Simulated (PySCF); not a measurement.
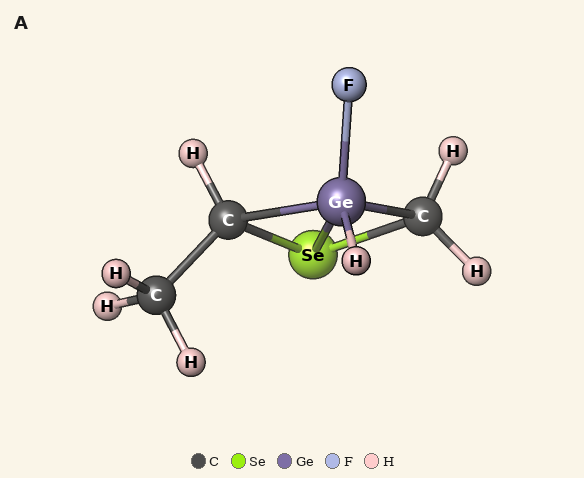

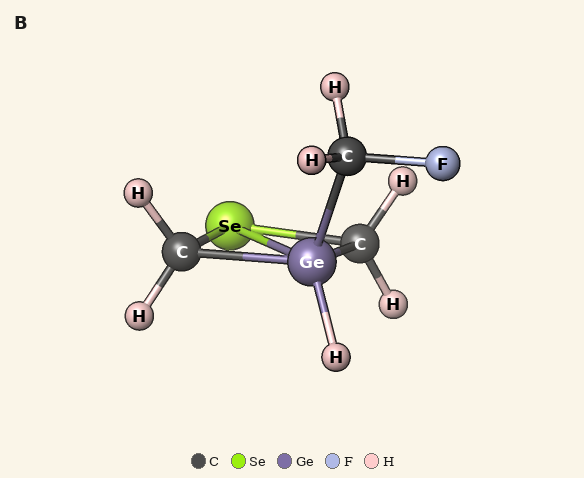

2 stationary structures of one formula. Geometries: GFN2-xTB. Electronic energies: ωB97X-D/def2-SVPD (PySCF 2.14.0), without zero-point energy. No frequency run is at hand to confirm each as a minimum. Each is one conformer, not always the lowest.

### Which structure is the most stable?

A is lowest; B lies 1.461 eV above it.

The geometry is semi-empirical. Around Ge, Se such bond lengths and angles can be off by a tenth of an ångström or more and by several degrees, and values that hang on the shape move with them.

Timing: of two timed runs behind this (TDDFT wB97X-D/def2-SVPD; inputs of 13 atoms), the shorter took 94 s of wall time and the longer 99 s, on one thread of Arm Neoverse N1. The hosts were shared, so the times are rough.
